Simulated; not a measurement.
## Nudged elastic band, with input and output: SnH2Cl2

- system: SnH2Cl2
- method: RKS LDA/def2-SVP

It belongs to a series of runs on one base structure; here: band between the two ends.

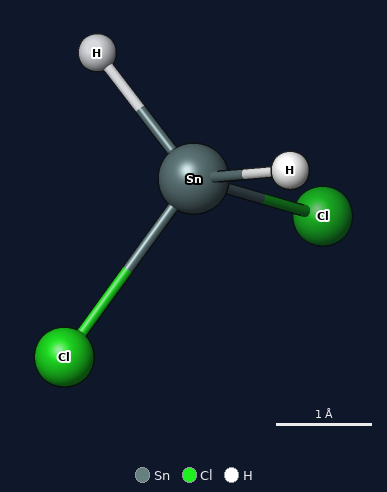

Figure 1. The structure as given in the input (ball-and-stick view, seen at a tilt). Sticks mark near contacts. Bond lengths as drawn: Cl–Sn 2.33 Å and H–Sn 1.71 Å.

Results in brief

```csv
quantity,value
outcome,converged
"highest image above the start",1.433 eV
"highest image above the end",1.037 eV
hardware,"1 thread of Arm Neoverse V1, 24 GiB of memory available, shared host"
wall time,1.7 min
peak memory,0.13 GiB
```

Remarks

Whether the highest image is a saddle point, and of what order, was not checked.

Input
```yaml
crystal:
  periodic: [false, false, false]
  atoms:
    - { symbol: Sn, position_ang: [0.362025, 0.040699, 0.077308] }
    - { symbol: Cl, position_ang: [0.69116, -0.02736, 2.386425] }
    - { symbol: H, position_ang: [1.898386, -0.081466, -0.665053] }
    - { symbol: H, position_ang: [-0.627345, 1.394369, -0.263234] }
    - { symbol: Cl, position_ang: [-0.847225, -1.873041, -0.490145] }
basis:
  gaussian: { orbitals: def2-SVP }
hamiltonian:
  xc: lda
neb:
  order_check: false
  images: 5
  f_tol: 0.05
  max_iterations: 60
  final_atoms:
    - { symbol: Sn, position_ang: [0.64627082, 0.9296118, -0.65410348] }
    - { symbol: Cl, position_ang: [1.24077332, -0.08957405, 1.67650585] }
    - { symbol: H, position_ang: [0.59162701, -1.1466092, 0.72536339] }
    - { symbol: H, position_ang: [-0.98611323, 1.34999972, -0.04267159] }
    - { symbol: Cl, position_ang: [-0.01555693, -1.59022726, -0.65979316] }
  initial_path:
    images:
      - { positions_ang: [[0.362025, 0.040699, 0.077308], [0.69116, -0.02736, 2.386425], [1.898386, -0.081466, -0.665053], [-0.627345, 1.394369, -0.263234], [-0.847225, -1.873041, -0.490145]] }
      - { positions_ang: [[0.24153384, 0.02695681, 0.05118838], [0.96408879, -0.01672363, 2.30034007], [1.90429731, -0.05413718, -0.34127655], [-0.69077263, 1.40218156, -0.37078321], [-0.94214631, -1.90507656, -0.59416769]] }
      - { positions_ang: [[0.12104269, 0.01321461, 0.02506875], [1.23701759, -0.00608726, 2.21425515], [1.91020861, -0.02680836, -0.0175001], [-0.75420025, 1.40999412, -0.47833243], [-1.03706763, -1.93711211, -0.69819037]] }
      - { positions_ang: [[0.00055153, -0.00052758, -0.00105087], [1.50994638, 0.00454911, 2.12817022], [1.91611992, 0.00052047, 0.30627635], [-0.81762788, 1.41780668, -0.58588164], [-1.13198894, -1.96914767, -0.80221306]] }
      - { positions_ang: [[0.21579129, 0.30951888, -0.21873507], [1.42022203, -0.02682528, 1.97761543], [1.47462228, -0.38185609, 0.44597203], [-0.87378966, 1.39520436, -0.40481162], [-0.75984494, -1.84284087, -0.75473976]] }
      - { positions_ang: [[0.43103105, 0.61956534, -0.43641928], [1.33049768, -0.05819966, 1.82706064], [1.03312465, -0.76423265, 0.58566771], [-0.92995145, 1.37260204, -0.22374161], [-0.38770093, -1.71653407, -0.70726646]] }
      - { positions_ang: [[0.64627082, 0.9296118, -0.65410348], [1.24077332, -0.08957405, 1.67650585], [0.59162701, -1.1466092, 0.72536339], [-0.98611323, 1.34999972, -0.04267159], [-0.01555693, -1.59022726, -0.65979316]] }
```

Run as:
```bash
dft run input.yaml --threads 1 --pin off --max-ram 2048MiB --backend cpu --events-out ev --progress --plain --runs-dir out
```

Output
```
Engine: dft, aarch64-unknown-linux-gnu
Functional definition: SPW92
  exchange = slater_x
  correlation = pw_c
797 factors; their error is unknown
mean field evaluation 1: about -30811.5107 eV, gradient 1.8e1 eV
mean field evaluation 2: about -30810.6230 eV, gradient 2.6e1 eV
mean field evaluation 4: about -30812.3858 eV, gradient 7.2e-1 eV
mean field evaluation 8: about -30812.3639 eV, gradient 5.1e-2 eV
mean field -30812.36393921 eV, -1132.3334893955 hartree, gradient 1.3e-5 eV, S^2 0.000000; 0 other end points of the search recorded, 0 dependent functions left out
the calculation of the forces begins
reference -30812.36397191 eV, -1132.3334905972 hartree; 29, 29 occupied and 43, 43 virtual orbitals, 797 factors
797 factors; their error is unknown
mean field evaluation 16: about -30811.3156 eV, gradient 1.5e1 eV
mean field -30811.96792478 eV, -1132.3189361337 hartree, gradient 1.3e-5 eV, S^2 0.000000; 0 other end points of the search recorded, 0 dependent functions left out
[... from here on the field's lines of each further geometry are left out, up to the last ...]
NEB iter   1: max|band force component| = 3.129e0 eV/Å  barrier→ = 2.6411 eV  barrier← = 2.2451 eV  Δτ_max = 0.1959 Å  (182 SCF iters)
NEB iter   2: max|band force component| = 1.565e0 eV/Å  barrier→ = 1.7164 eV  barrier← = 1.3203 eV  Δτ_max = 0.2000 Å  (147 SCF iters)
NEB iter   3: max|band force component| = 1.429e0 eV/Å  barrier→ = 1.6782 eV  barrier← = 1.2822 eV  Δτ_max = 0.1941 Å  (138 SCF iters)
NEB iter   4: max|band force component| = 1.242e0 eV/Å  barrier→ = 1.5872 eV  barrier← = 1.1912 eV  Δτ_max = 0.1985 Å  (138 SCF iters)
NEB iter   5: max|band force component| = 2.063e0 eV/Å  barrier→ = 1.3880 eV  barrier← = 0.9920 eV  Δτ_max = 0.0992 Å  (140 SCF iters)
NEB iter   6: max|band force component| = 1.070e0 eV/Å  barrier→ = 1.3766 eV  barrier← = 0.9806 eV  Δτ_max = 0.0992 Å  (130 SCF iters)
NEB iter   7: max|band force component| = 1.204e0 eV/Å  barrier→ = 1.4136 eV  barrier← = 1.0176 eV  Δτ_max = 0.0498 Å  (130 SCF iters)
NEB iter   8: max|band force component| = 3.858e-1 eV/Å  barrier→ = 1.4191 eV  barrier← = 1.0230 eV  CI = image 2  Δτ_max = 0.1021 Å  (125 SCF iters)
NEB iter   9: max|band force component| = 2.648e-1 eV/Å  barrier→ = 1.4336 eV  barrier← = 1.0376 eV  CI = image 2  Δτ_max = 0.1957 Å  (129 SCF iters)
NEB iter  10: max|band force component| = 1.302e0 eV/Å  barrier→ = 1.4333 eV  barrier← = 1.0373 eV  CI = image 2  Δτ_max = 0.0984 Å  (131 SCF iters)
NEB iter  11: max|band force component| = 4.425e-1 eV/Å  barrier→ = 1.4331 eV  barrier← = 1.0371 eV  CI = image 2  Δτ_max = 0.1933 Å  (125 SCF iters)
NEB iter  12: max|band force component| = 2.269e-1 eV/Å  barrier→ = 1.4331 eV  barrier← = 1.0371 eV  CI = image 2  Δτ_max = 0.1068 Å  (122 SCF iters)
NEB iter  13: max|band force component| = 1.752e-1 eV/Å  barrier→ = 1.4331 eV  barrier← = 1.0371 eV  CI = image 2  Δτ_max = 0.0866 Å  (108 SCF iters)
NEB iter  14: max|band force component| = 1.245e-1 eV/Å  barrier→ = 1.4331 eV  barrier← = 1.0371 eV  CI = image 2  Δτ_max = 0.0226 Å  (107 SCF iters)
NEB iter  15: max|band force component| = 6.805e-2 eV/Å  barrier→ = 1.4331 eV  barrier← = 1.0371 eV  CI = image 2  Δτ_max = 0.0059 Å  (106 SCF iters)
the calculation of the forces begins
reference -30811.68486264 eV, -1132.3085337920 hartree; 29, 29 occupied and 43, 43 virtual orbitals, 797 factors
797 factors; their error is unknown
mean field evaluation 640: about -30810.9309 eV, gradient 1.8e-2 eV
mean field -30810.93086241 eV, -1132.2808247946 hartree, gradient 1.0e-5 eV, S^2 0.000000; 1 other end points of the search recorded, 0 dependent functions left out
the calculation of the forces begins
reference -30810.93089415 eV, -1132.2808259611 hartree; 29, 29 occupied and 43, 43 virtual orbitals, 797 factors
NEB iter  16: max|band force component| = 1.850e-2 eV/Å  barrier→ = 1.4331 eV  barrier← = 1.0371 eV  CI = image 2  Δτ_max = 0.0000 Å  (224 SCF iters)
```

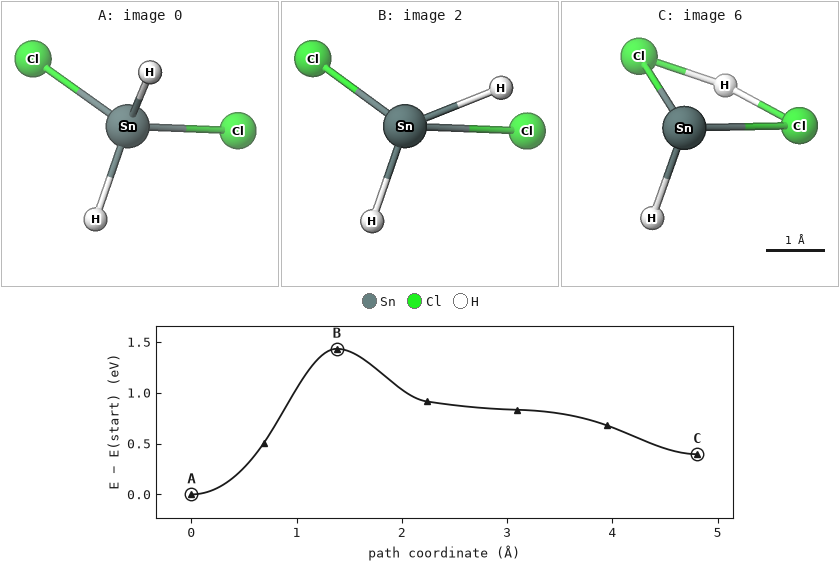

Figure 2. Images of the last band (counted from 0; ball-and-stick, seen at a tilt) above the energy along the path; the line is a cubic interpolation that uses the forces. The highest image is number 2, 1.433 eV above the start and 1.037 eV above the end (the climbing image); the end lies 0.396 eV above the start. The path is 4.80 Å long. The band converged in 16 iterations.

```
Total energy: -30810.93089415 eV, -1132.2808259611 hartree
Atom 0 at     0.280890     0.083287    -0.406267 Å, force     0.000106     0.000497     0.000185 eV/Å
Atom 1 at     1.234897    -0.037041     1.999915 Å, force    -0.000034     0.000043    -0.000195 eV/Å
Atom 2 at     1.899927    -0.091570     0.330729 Å, force     0.000014    -0.000041     0.000066 eV/Å
Atom 3 at    -0.899724     1.347903    -0.265870 Å, force     0.000141    -0.000118     0.000005 eV/Å
Atom 4 at    -1.038988    -1.849378    -0.613206 Å, force    -0.000227    -0.000381    -0.000061 eV/Å
Dipole moment:     0.141824     0.362989    -0.348061 e Å
this run last wrote the band of iteration 16 to [file]
```

The last band as extended XYZ (Å, eV, eV/Å)
```
5
Properties=species:S:1:pos:R:3:forces:R:3 image=0 energy=-30812.36394
Sn    0.3620    0.0407    0.0773   -0.0052  -0.0047   0.0002
Cl    0.6912   -0.0274    2.3864   -0.0001   0.0010   0.0016
H     1.8984   -0.0815   -0.6651    0.0025   0.0002  -0.0023
H    -0.6273    1.3944   -0.2632    0.0007   0.0005   0.0003
Cl   -0.8472   -1.8730   -0.4901    0.0021   0.0030   0.0001
5
Properties=species:S:1:pos:R:3:forces:R:3 image=1 energy=-30811.85570
Sn    0.2950    0.0556   -0.0700    0.0455  -0.0507   0.7811
Cl    1.0027   -0.0132    2.1880   -0.5779   0.0249   0.4578
H     1.9730   -0.0970   -0.1749    0.1661  -0.0034  -1.1320
H    -0.8112    1.3441   -0.3086    0.2050  -0.0077  -0.0957
Cl   -0.9824   -1.8363   -0.5892    0.1614   0.0369  -0.0113
5
Properties=species:S:1:pos:R:3:forces:R:3 image=2 energy=-30810.93086
Sn    0.2809    0.0833   -0.4063    0.0001   0.0005   0.0002
Cl    1.2349   -0.0370    1.9999    0.0000   0.0000  -0.0002
H     1.8999   -0.0916    0.3307    0.0000   0.0000   0.0001
H    -0.8997    1.3479   -0.2659    0.0001  -0.0001   0.0000
Cl   -1.0390   -1.8494   -0.6132   -0.0002  -0.0004  -0.0001
5
Properties=species:S:1:pos:R:3:forces:R:3 image=3 energy=-30811.44904
Sn    0.1816    0.1740   -0.8373   -0.0324   0.0232  -0.1014
Cl    1.2872    0.0043    1.8072    0.0311   0.0122  -0.0593
H     2.2137   -0.2234    0.9089    0.0690  -0.0269   0.1330
H    -1.0539    1.2937   -0.1904   -0.0428  -0.0162   0.0238
Cl   -1.1516   -1.7955   -0.6431   -0.0250   0.0077   0.0038
5
Properties=species:S:1:pos:R:3:forces:R:3 image=4 energy=-30811.53097
Sn    0.1728    0.5054   -0.9891    0.0016   0.0022  -0.0133
Cl    1.2479    0.1344    1.6214    0.0176  -0.0021  -0.0161
H     1.9940   -0.8769    1.2663   -0.0229  -0.0033   0.0133
H    -1.0948    1.3510   -0.0375   -0.0096   0.0011   0.0119
Cl   -0.8429   -1.6607   -0.8158    0.0133   0.0022   0.0043
5
Properties=species:S:1:pos:R:3:forces:R:3 image=5 energy=-30811.68483
Sn    0.3965    0.7548   -0.8840    0.0168   0.0543   0.0130
Cl    1.2915    0.0112    1.7169    0.1167   0.0217  -0.0241
H     1.2217   -1.1602    1.1145   -0.2608  -0.0413  -0.1280
H    -1.0615    1.3976   -0.0596   -0.0336  -0.0119   0.0070
Cl   -0.3712   -1.5502   -0.8425    0.1609  -0.0228   0.1321
5
Properties=species:S:1:pos:R:3:forces:R:3 image=6 energy=-30811.96793
Sn    0.6463    0.9296   -0.6541   -0.0047   0.0054   0.0022
Cl    1.2408   -0.0896    1.6765    0.0055   0.0044   0.0102
H     0.5916   -1.1466    0.7254   -0.0018   0.0007  -0.0056
H    -0.9861    1.3500   -0.0427    0.0047   0.0002  -0.0024
Cl   -0.0156   -1.5902   -0.6598   -0.0036  -0.0107  -0.0044
```
